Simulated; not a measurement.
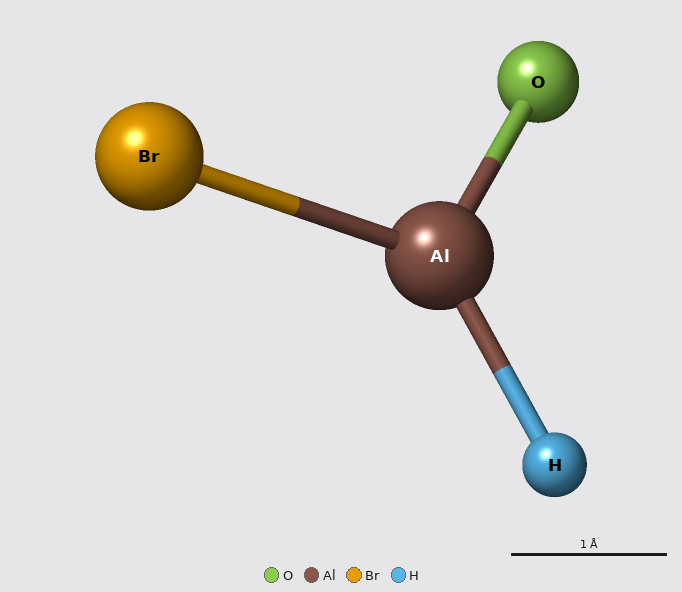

A ball-and-stick model of a molecule.

The species is neutral and a spin doublet. The computed structure is the end point of a PBE0-D4/def2-TZVP optimisation. No frequency run is at hand to confirm it as a minimum.

### Give the formula.

AlBrHO, 4 atoms: 1 aluminium, 1 bromine, 1 hydrogen and 1 oxygen.

### How many sets of symmetry-equivalent atoms are there?

4: 1 O, 1 Al, 1 Br, 1 H.

Run time: the PBE0-D4/def2-TZVP relaxation behind this (4 atoms in its input) took 62 s (wall time) on 2 threads of Intel Xeon Platinum 8259CL. The host was shared, and the program was a development build.
